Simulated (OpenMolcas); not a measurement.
# CH6B2 (SMILES BBC) at HF/ANO-R2 (sfX2C, Cholesky decomposition, population LoProp)

What is the energy difference between two shapes of CH6B2 at HF/ANO-R2 (sfX2C, Cholesky decomposition, population LoProp)? 

Program for the calculation: OpenMolcas 26.06.

2 further runs of the same task are left out: 1 that didn't finish, 1 set aside as unsound or not needed.

**1. The system as given**

CH6B2: 9 atoms, total charge 0, spin state singlet. As SMILES, `BBC`. The shape is that of a GFN2-xTB optimisation.

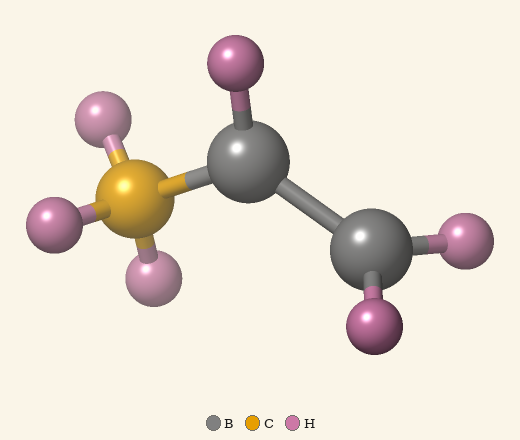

Viewed from a chosen angle; boron grey, carbon amber, hydrogen pink.

**2. The charge distribution at HF/ANO-R2 (sfX2C, Cholesky decomposition, population LoProp)**

Input file test.input:

```
* CH6B2 Hartree-Fock
&GATEWAY
Coord
9
bohr
B     -1.24786175     1.49938430    -2.29983449
B      0.59420548     0.93356250     0.08764550
C      0.56032269    -1.59311471     1.69308122
H     -0.72537137     0.93031217    -4.37987493
H     -3.19359936     2.54678390    -2.09893770
H      2.13918887     2.40798351     0.72884847
H     -1.08508074    -2.78774288     1.39541156
H      2.21861406    -2.69720610     1.16186031
H      0.73958211    -1.23994380     3.71181895
Basis
ANO-R2
Group
NoSym
&SEWARD
High
&SCF
PrOrbitals
1 2
&LOPROP
NoField
```

Run with:

```bash
$ export MOLCAS_MEM=1860
$ pymolcas test.input > test.log
```

The program printed:

```text
--- Start Module: gateway ---
[...]
--- Stop Module: gateway /rc=_RC_ALL_IS_WELL_ ---
[...]
      Basis functions          183
[...]
--- Start Module: scf ---
[...]
       Convergence after  11 Iterations
[...]
::    Total SCF energy                                -90.7434861601
[...]
      Total spin, S                                     0.0000000000
[...]
      Total electronic charge=   22.000000
      Total            charge=   -0.000000
[...]
      Dipole Moment (debye):
      Origin of the operator (angstrom)=   -0.0050    0.0901   -0.0464
                   X=  7.5969E-02               Y= -3.4847E-01               Z=  2.5939E-01           Total=  4.4101E-01
      Quadrupole Moment (debye*angstrom):
[...]
--- Stop Module: scf /rc=_RC_ALL_IS_WELL_ ---
[...]
--- Start Module: loprop ---
[...]
--- Stop Module: loprop /rc=_RC_ALL_IS_WELL_ ---
[...]
```

Run time: 78 s. Hardware: 1 thread of Arm Neoverse V1, shared host; peak memory 0.33 GiB.

Atomic charges (e):

| atom | Mulliken | program's own |
| --- | --- | --- |
| B1 | -0.237 | -0.321 |
| B2 | +0.130 | -0.045 |
| C3 | -0.325 | -0.849 |
| H4 | +0.042 | +0.155 |
| H5 | +0.035 | +0.155 |
| H6 | +0.071 | +0.139 |
| H7 | +0.102 | +0.243 |
| H8 | +0.086 | +0.266 |
| H9 | +0.096 | +0.258 |

**3. The distorted shape, same level**

Input file test.input:

```
&GATEWAY
 Coord
 9
 bohr
 B     -1.26852024     1.43610682    -2.35816466
 B      0.63710227     0.91579907     0.14312030
 C      0.60122015    -1.63537277     1.76720951
 H     -0.75082220     0.95696676    -4.43868321
 H     -3.16507961     2.53607671    -2.10522293
 H      2.14157748     2.43407307     0.74784400
 H     -1.10075791    -2.81271561     1.35881135
 H      2.21301102    -2.65439813     1.15543713
 H      0.73973140    -1.20830411     3.72954836
 Basis
 ANO-R2
 Group
 NoSym

&SEWARD
 High

&SCF
 PrOrbitals
 1 2

&LOPROP
 NoField
```

Run with:

```bash
$ export MOLCAS_MEM=1860
$ pymolcas test.input > test.log
```

The program printed:

```text
--- Start Module: gateway ---
[...]
--- Stop Module: gateway /rc=_RC_ALL_IS_WELL_ ---
[...]
      Basis functions          183
[...]
--- Start Module: scf ---
[...]
       Convergence after  11 Iterations
[...]
::    Total SCF energy                                -90.7414098345
[...]
      Total spin, S                                     0.0000000000
[...]
      Total electronic charge=   22.000000
      Total            charge=   -0.000000
[...]
      Dipole Moment (debye):
      Origin of the operator (angstrom)=    0.0045    0.0728   -0.0360
                   X=  8.9925E-02               Y= -3.3803E-01               Z=  2.3905E-01           Total=  4.2366E-01
      Quadrupole Moment (debye*angstrom):
[...]
--- Stop Module: scf /rc=_RC_ALL_IS_WELL_ ---
[...]
--- Start Module: loprop ---
[...]
--- Stop Module: loprop /rc=_RC_ALL_IS_WELL_ ---
[...]
```

Run time: 80 s. Hardware: 1 thread of Arm Neoverse V1, shared host; peak memory 0.33 GiB.

Atomic charges (e):

| atom | Mulliken | program's own |
| --- | --- | --- |
| B1 | -0.228 | -0.327 |
| B2 | +0.122 | -0.039 |
| C3 | -0.336 | -0.866 |
| H4 | +0.050 | +0.158 |
| H5 | +0.034 | +0.154 |
| H6 | +0.072 | +0.139 |
| H7 | +0.100 | +0.225 |
| H8 | +0.083 | +0.284 |
| H9 | +0.102 | +0.273 |

**4. What came out**

Level: HF/ANO-R2 (sfX2C, Cholesky decomposition, population LoProp).

```
                              quantity         value
             first shape: total energy  -90.74349 Eh
            first shape: dipole moment        0.44 D
              first shape: HOMO energy     -11.47 eV
              first shape: LUMO energy       1.62 eV
            first shape: HOMO–LUMO gap      13.09 eV
         distorted shape: total energy  -90.74141 Eh
        distorted shape: dipole moment        0.42 D
          distorted shape: HOMO energy     -11.21 eV
          distorted shape: LUMO energy       1.61 eV
        distorted shape: HOMO–LUMO gap      12.82 eV
energy change with the atoms displaced      0.056 eV
```

In words: With the atoms displaced the energy rises by 0.06 eV (5.5 kJ/mol). The first shape isn't relaxed at this level, so the change isn't measured from a minimum. Mulliken charges (first shape) run from -0.32 on C3 to +0.13 on B2.
